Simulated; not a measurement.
Nudged elastic band, with input and output: CH₄AlF

- system: CH₄AlF
- method: RKS r2SCAN-D4/def2-SVP

One setting was made poor on purpose. It belongs to a series of runs on one base structure; here: band between the two ends. Figures and captions count atoms from 1; the log counts them from 0 in places.

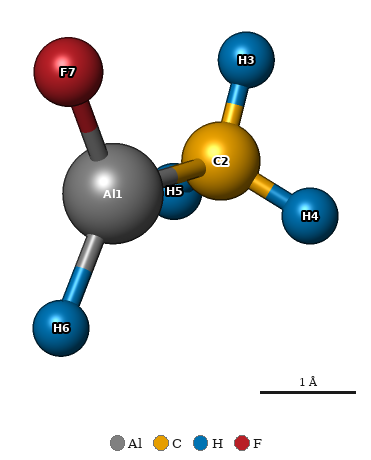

*The input geometry (ball-and-stick view, seen at a tilt; atoms are numbered from 1 in the order of the input). Sticks mark near contacts.*

Bond lengths as drawn: Al–C 1.94 Å, Al–F 1.67 Å, Al–H 1.58 Å and C–H 1.10 Å.

## Input file
```yaml
crystal:
  periodic: [false, false, false]
  atoms:
    - { symbol: Al, position_ang: [0.60744, 0.042345, -0.000323] }
    - { symbol: C, position_ang: [1.080793, -0.03575, 1.879277] }
    - { symbol: H, position_ang: [0.211076, -0.19647, 2.53596] }
    - { symbol: H, position_ang: [1.805326, -0.845733, 2.074937] }
    - { symbol: H, position_ang: [1.576368, 0.897769, 2.199601] }
    - { symbol: H, position_ang: [1.622987, 0.250574, -1.195999] }
    - { symbol: F, position_ang: [-0.996693, -0.112734, -0.442453] }
basis:
  gaussian: { orbitals: def2-SVP }
hamiltonian:
  xc: r2scan
  dispersion: d4
neb:
  order_check: false
  images: 5
  f_tol: 0.2
  max_iterations: 60
  final_atoms:
    - { symbol: Al, position_ang: [-0.79642233, 0.94075625, -1.02380554] }
    - { symbol: C, position_ang: [1.62574466, -0.1323934, 1.62378626] }
    - { symbol: H, position_ang: [0.6080838, -0.44820013, 1.35551668] }
    - { symbol: H, position_ang: [1.99399148, -0.75417984, 2.45165043] }
    - { symbol: H, position_ang: [1.61878075, 0.92043404, 1.93825952] }
    - { symbol: H, position_ang: [2.2949137, -0.25007267, 0.75952253] }
    - { symbol: F, position_ang: [-1.43779506, -0.27634324, -0.05392987] }
  initial_path:
    images:
      - { positions_ang: [[0.60744, 0.042345, -0.000323], [1.080793, -0.03575, 1.879277], [0.211076, -0.19647, 2.53596], [1.805326, -0.845733, 2.074937], [1.576368, 0.897769, 2.199601], [1.622987, 0.250574, -1.195999], [-0.996693, -0.112734, -0.442453]] }
      - { positions_ang: [[0.40783924, 0.0356202, -0.00252604], [1.18691261, -0.02864549, 1.80572113], [0.27179499, -0.23690765, 2.36285208], [1.92222771, -0.80997653, 2.0586636], [1.59719365, 0.93131207, 2.14788091], [1.66830631, 0.16747999, -0.73860181], [-1.1469775, -0.05888159, -0.58298987]] }
      - { positions_ang: [[0.20823848, 0.0288954, -0.00472909], [1.29303221, -0.02154099, 1.73216526], [0.33251398, -0.2773453, 2.18974417], [2.03912942, -0.77422005, 2.0423902], [1.61801929, 0.96485514, 2.09616083], [1.71362561, 0.08438598, -0.28120462], [-1.297262, -0.00502918, -0.72352674]] }
      - { positions_ang: [[0.00863772, 0.02217061, -0.00693213], [1.39915182, -0.01443648, 1.65860939], [0.39323297, -0.31778295, 2.01663625], [2.15603113, -0.73846358, 2.02611679], [1.63884494, 0.99839821, 2.04444074], [1.75894492, 0.00129197, 0.17619257], [-1.4475465, 0.04882322, -0.86406362]] }
      - { positions_ang: [[-0.25971563, 0.32836582, -0.34588993], [1.47468277, -0.05375546, 1.64700168], [0.46484991, -0.36125534, 1.79626306], [2.10201791, -0.74370233, 2.16796134], [1.63215688, 0.97241015, 2.009047], [1.93760118, -0.08249624, 0.37063589], [-1.44429602, -0.0595656, -0.59401904]] }
      - { positions_ang: [[-0.52806898, 0.63456104, -0.68484774], [1.55021371, -0.09307443, 1.63539397], [0.53646686, -0.40472774, 1.57588987], [2.04800469, -0.74894109, 2.30980589], [1.62546881, 0.94642209, 1.97365326], [2.11625744, -0.16628446, 0.56507921], [-1.44104554, -0.16795442, -0.32397445]] }
      - { positions_ang: [[-0.79642233, 0.94075625, -1.02380554], [1.62574466, -0.1323934, 1.62378626], [0.6080838, -0.44820013, 1.35551668], [1.99399148, -0.75417984, 2.45165043], [1.61878075, 0.92043404, 1.93825952], [2.2949137, -0.25007267, 0.75952253], [-1.43779506, -0.27634324, -0.05392987]] }
```

Launch command:
```bash
dft run input.yaml --threads 1 --pin off --max-ram 2048MiB --backend cpu --events-out ev --progress --plain --runs-dir out
```

## What the program printed
```
Engine: dft, x86_64-unknown-linux-gnu
Functional definition: r2SCAN
  parameter k0 = 0.174
  parameter k1 = 0.065
  parameter a1 = 4.9479
  exchange = r2scan_x(k0 = k0, k1 = k1, a1 = a1)
  correlation = r2scan_c
731 factors; their error is unknown
mean field evaluation 1: about -10402.6893 eV, gradient 5.9e1 eV
mean field evaluation 2: about -10392.2863 eV, gradient 9.0e1 eV
mean field evaluation 4: about -10410.3095 eV, gradient 5.1e0 eV
mean field evaluation 8: about -10410.3382 eV, gradient 2.9e-2 eV
mean field -10410.33819044 eV, -382.5728721181 hartree, gradient 4.3e-5 eV, S^2 0.000000; 0 other end points of the search recorded, 0 dependent functions left out
the calculation of the forces begins
reference -10410.33820154 eV, -382.5728725259 hartree; 16, 16 occupied and 50, 50 virtual orbitals, 731 factors
731 factors; their error is unknown
mean field evaluation 16: about -10377.8924 eV, gradient 1.3e2 eV
mean field -10409.71842335 eV, -382.5500960976 hartree, gradient 5.9e-5 eV, S^2 0.000000; 0 other end points of the search recorded, 0 dependent functions left out
[... from here on the field's lines of each further geometry are left out, up to the last ...]
NEB iter   1: max|band force component| = 3.481e1 eV/Å  barrier→ = 7.4703 eV  barrier← = 6.8532 eV  Δτ_max = 0.2000 Å  (179 SCF iters)
NEB iter   2: max|band force component| = 1.361e1 eV/Å  barrier→ = 3.5359 eV  barrier← = 2.9188 eV  Δτ_max = 0.1940 Å  (166 SCF iters)
NEB iter   3: max|band force component| = 6.699e0 eV/Å  barrier→ = 2.9666 eV  barrier← = 2.3495 eV  Δτ_max = 0.1952 Å  (152 SCF iters)
NEB iter   4: max|band force component| = 3.536e0 eV/Å  barrier→ = 2.6091 eV  barrier← = 1.9919 eV  Δτ_max = 0.2000 Å  (153 SCF iters)
NEB iter   5: max|band force component| = 1.922e0 eV/Å  barrier→ = 2.5127 eV  barrier← = 1.8955 eV  Δτ_max = 0.1910 Å  (154 SCF iters)
NEB iter   6: max|band force component| = 1.121e0 eV/Å  barrier→ = 2.3475 eV  barrier← = 1.7303 eV  Δτ_max = 0.1749 Å  (147 SCF iters)
NEB iter   7: max|band force component| = 4.642e0 eV/Å  barrier→ = 2.3576 eV  barrier← = 1.7405 eV  Δτ_max = 0.0950 Å  (146 SCF iters)
NEB iter   8: max|band force component| = 1.975e0 eV/Å  barrier→ = 2.4578 eV  barrier← = 1.8407 eV  Δτ_max = 0.1939 Å  (143 SCF iters)
NEB iter   9: max|band force component| = 1.934e0 eV/Å  barrier→ = 2.7157 eV  barrier← = 2.0986 eV  Δτ_max = 0.1885 Å  (156 SCF iters)
NEB iter  10: max|band force component| = 6.762e-1 eV/Å  barrier→ = 2.4697 eV  barrier← = 1.8526 eV  Δτ_max = 0.2000 Å  (140 SCF iters)
NEB iter  11: max|band force component| = 3.013e0 eV/Å  barrier→ = 2.5700 eV  barrier← = 1.9529 eV  CI = image 2  Δτ_max = 0.2000 Å  (139 SCF iters)
NEB iter  12: max|band force component| = 3.016e0 eV/Å  barrier→ = 2.9020 eV  barrier← = 2.2849 eV  CI = image 2  Δτ_max = 0.1973 Å  (148 SCF iters)
NEB iter  13: max|band force component| = 1.242e0 eV/Å  barrier→ = 3.5999 eV  barrier← = 2.9827 eV  CI = image 2  Δτ_max = 0.1632 Å  (153 SCF iters)
NEB iter  14: max|band force component| = 3.567e-1 eV/Å  barrier→ = 3.5294 eV  barrier← = 2.9123 eV  CI = image 2  Δτ_max = 0.1194 Å  (138 SCF iters)
NEB iter  15: max|band force component| = 3.179e-1 eV/Å  barrier→ = 3.5032 eV  barrier← = 2.8861 eV  CI = image 2  Δτ_max = 0.1206 Å  (139 SCF iters)
the calculation of the forces begins
reference -10409.70901503 eV, -382.5497503481 hartree; 16, 16 occupied and 50, 50 virtual orbitals, 731 factors
731 factors; their error is unknown
mean field evaluation 736: about -10406.8666 eV, gradient 1.1e0 eV
mean field -10406.84034399 eV, -382.4443286320 hartree, gradient 9.4e-6 eV, S^2 0.000000; 1 other end points of the search recorded, 0 dependent functions left out
the calculation of the forces begins
reference -10406.84035515 eV, -382.4443290420 hartree; 16, 16 occupied and 50, 50 virtual orbitals, 731 factors
NEB iter  16: max|band force component| = 1.593e-1 eV/Å  barrier→ = 3.4971 eV  barrier← = 2.8800 eV  CI = image 2  Δτ_max = 0.0000 Å  (270 SCF iters)
```

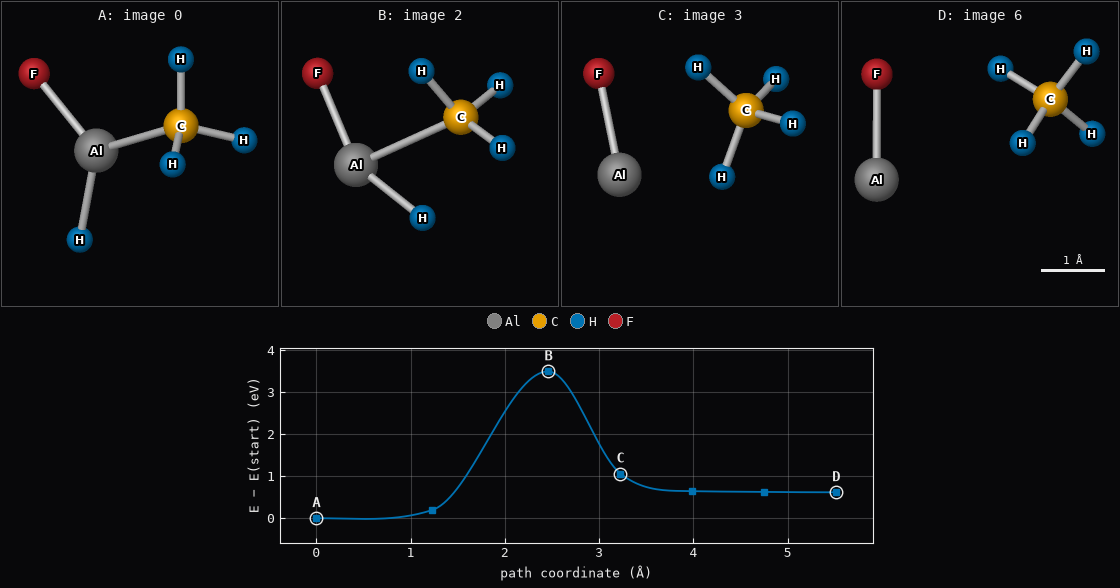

*Images of the last band (counted from 0; ball-and-stick, seen at a tilt) above the energy along the path; the line is a cubic interpolation that uses the forces.*

The highest image is number 2, 3.497 eV above the start and 2.880 eV above the end (the climbing image); the end lies 0.617 eV above the start. The path is 5.51 Å long. The band converged in 16 iterations.

```
Total energy: -10406.86075675 eV, -382.4450787869 hartree
Atom 0 at     0.380207    -0.099081    -0.413199 Å, force    -0.049812     0.002710     0.015372 eV/Å
Atom 1 at     1.206324     0.003855     1.594499 Å, force     0.053403    -0.097190     0.141286 eV/Å
Atom 2 at     0.369303    -0.577443     2.043449 Å, force     0.059510     0.041184    -0.081783 eV/Å
Atom 3 at     2.148215    -0.383135     2.016073 Å, force    -0.037730     0.017544    -0.050174 eV/Å
Atom 4 at     1.121679     1.076344     1.854581 Å, force    -0.039898     0.006071    -0.060769 eV/Å
Atom 5 at     1.857010    -0.426995     0.021146 Å, force     0.018069     0.008090     0.049517 eV/Å
Atom 6 at    -1.175441     0.406456    -0.065550 Å, force    -0.003541     0.021593    -0.013449 eV/Å
Dipole moment:     0.218652    -0.039246     0.143040 e Å
this run last wrote the band of iteration 16 to [file]
```

## The last band as extended XYZ (Å, eV, eV/Å)
```
7
Properties=species:S:1:pos:R:3:forces:R:3 image=0 energy=-10410.35788
Al    0.6074    0.0423   -0.0003   -0.0050   0.0030   0.0010
C     1.0808   -0.0357    1.8793    0.0030   0.0005  -0.0054
H     0.2111   -0.1965    2.5360    0.0008   0.0009   0.0000
H     1.8053   -0.8457    2.0749    0.0003  -0.0018   0.0005
H     1.5764    0.8978    2.1996   -0.0006   0.0009   0.0049
H     1.6230    0.2506   -1.1960    0.0047  -0.0015  -0.0005
F    -0.9967   -0.1127   -0.4425   -0.0033  -0.0020  -0.0004
7
Properties=species:S:1:pos:R:3:forces:R:3 image=1 energy=-10410.16182
Al    0.5545   -0.0047   -0.0204    0.2001   0.0061   0.4971
C     1.0817   -0.0054    1.8167    0.0351   0.0739   0.1318
H     0.3802   -0.6145    2.3991   -0.0661   0.0092   0.3735
H     2.1019   -0.4059    1.9421   -0.0788   0.0075   0.0135
H     1.0699    1.0250    2.2078   -0.0572  -0.0139   0.2344
H     1.7525   -0.3786   -0.9428   -0.1197  -0.0294  -0.8712
F    -1.0334    0.3841   -0.3516    0.0866  -0.0534  -0.3791
7
Properties=species:S:1:pos:R:3:forces:R:3 image=2 energy=-10406.86075
Al    0.3802   -0.0991   -0.4132   -0.0498   0.0027   0.0154
C     1.2063    0.0039    1.5945    0.0534  -0.0972   0.1413
H     0.3693   -0.5774    2.0434    0.0595   0.0412  -0.0818
H     2.1482   -0.3831    2.0161   -0.0377   0.0175  -0.0502
H     1.1217    1.0763    1.8546   -0.0399   0.0061  -0.0608
H     1.8570   -0.4270    0.0211    0.0181   0.0081   0.0495
F    -1.1754    0.4065   -0.0655   -0.0035   0.0216  -0.0134
7
Properties=species:S:1:pos:R:3:forces:R:3 image=3 energy=-10409.29530
Al    0.1702   -0.2603   -0.8100   -0.5266  -0.1230  -1.1238
C     1.3496   -0.0277    1.5715    0.4316  -0.1963  -0.0734
H     0.4119   -0.4596    1.9650    0.1997  -0.1127  -0.3752
H     2.1885   -0.3615    2.1862    0.1694   0.0205   0.3794
H     1.2603    1.0719    1.6226    0.1369  -0.1946  -0.2978
H     1.6588   -0.4122    0.5317   -0.4420   0.5495   1.2656
F    -1.1321    0.4496   -0.0159    0.0310   0.0565   0.2253
7
Properties=species:S:1:pos:R:3:forces:R:3 image=4 energy=-10409.71349
Al   -0.2678    0.0744   -1.3016   -0.0239   0.0068  -0.0654
C     1.4796   -0.0822    1.6640    0.0163  -0.0013  -0.0213
H     0.5746   -0.6765    1.8402   -0.0002  -0.0047   0.0099
H     2.2756   -0.3867    2.3560    0.0018   0.0060   0.0177
H     1.2427    0.9803    1.8085    0.0089  -0.0076   0.0013
H     1.8317   -0.2407    0.6322    0.0158  -0.0006   0.0406
F    -1.2291    0.3313    0.0517   -0.0186   0.0013   0.0172
7
Properties=species:S:1:pos:R:3:forces:R:3 image=5 energy=-10409.73168
Al   -0.5434    0.5588   -1.2833   -0.0010   0.0111  -0.0090
C     1.5692   -0.1118    1.6582   -0.0085  -0.0085   0.0060
H     0.5664   -0.5448    1.5502   -0.0010   0.0102  -0.0029
H     2.1802   -0.7402    2.3198   -0.0026  -0.0034   0.0030
H     1.4841    0.8954    2.0882    0.0094   0.0051  -0.0036
H     2.0576   -0.0481    0.6750    0.0134   0.0010   0.0009
F    -1.4067   -0.0093    0.0428   -0.0097  -0.0156   0.0056
7
Properties=species:S:1:pos:R:3:forces:R:3 image=6 energy=-10409.74074
Al   -0.7964    0.9408   -1.0238   -0.0061  -0.0088   0.0068
C     1.6257   -0.1324    1.6238    0.0031  -0.0155   0.0008
H     0.6081   -0.4482    1.3555    0.0176   0.0034   0.0032
H     1.9940   -0.7542    2.4516   -0.0090   0.0131  -0.0165
H     1.6188    0.9204    1.9383   -0.0009   0.0003   0.0026
H     2.2949   -0.2501    0.7595   -0.0111  -0.0018   0.0101
F    -1.4378   -0.2763   -0.0539    0.0063   0.0093  -0.0071
```

## Key numbers

```json
{"quantity": "outcome", "value": "converged"}
{"quantity": "highest image above the start", "value": "3.497 eV"}
{"quantity": "highest image above the end", "value": "2.880 eV"}
{"quantity": "hardware", "value": "1 thread of Intel Xeon (Granite Rapids), 32 GiB of memory available, shared host"}
{"quantity": "wall time", "value": "1.7 min"}
{"quantity": "peak memory", "value": "0.14 GiB"}
```

## Notes

A deliberately poor setting: loose force. Whether the highest image is a saddle point, and of what order, was not checked.
